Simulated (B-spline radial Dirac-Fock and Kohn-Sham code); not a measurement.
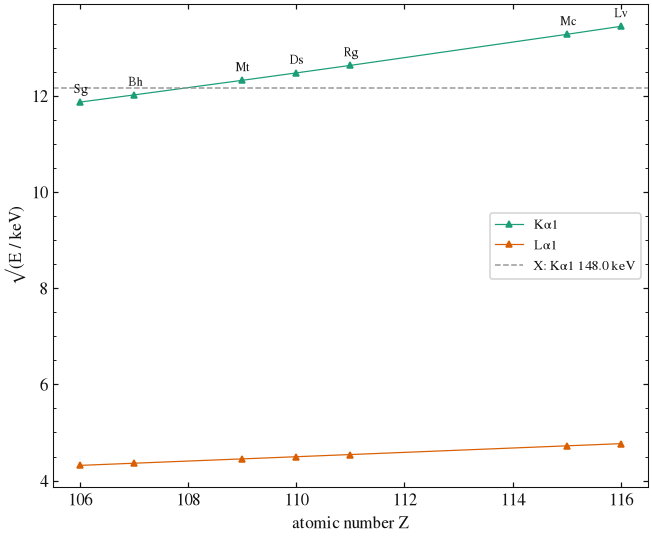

A Moseley plot: square roots of X-ray line energies of free neutral atoms against atomic number. Method: Dirac–Fock ΔSCF (average of configuration, Fermi nucleus, Breit and QED terms, no correlation) (computed with a B-spline radial atomic code).

The dashed line marks the Kα1 energy of an element X that is left out of the plot. Which element is it?

Hassium, Z = 108: Kα1 = 148.0 keV falls between Bh (144.4 keV) and Mt (151.8 keV), and √E is nearly linear in Z.
